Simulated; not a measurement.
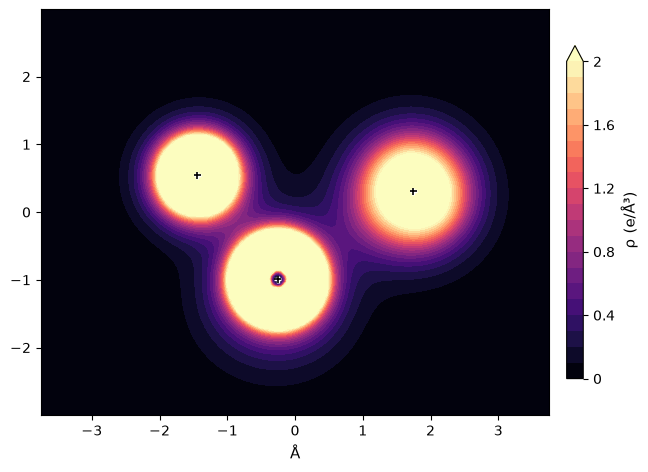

The electron density on a plane through atoms (crosses mark nuclei in the plane).

The calculation used RKS PBE0-D4/def2-TZVPP.

Candidates:
A. ClFSn···HCl
B. CH₉AlAsN
C. H₆NO₃Si···OH

> Which candidate gave the map?

Candidate A: ClFSn···HCl on the plane of atoms Cl3, Sn1 and F5, which holds Sn, Cl and F. Sn–F (1.94 Å): the density is about 0.8 e/Å³ at the midpoint. Sn–Cl (2.39 Å): ρ is about 0.55 e/Å³ halfway.

Time and hardware: 3 timed runs behind this (PBE0-D4/def2-TZVPP) took 1.5 to 4.2 s of wall time each, on 4 to 8 threads of Intel Xeon at 2.7 GHz or virtual AMD Turin. Shared hosts; development build.
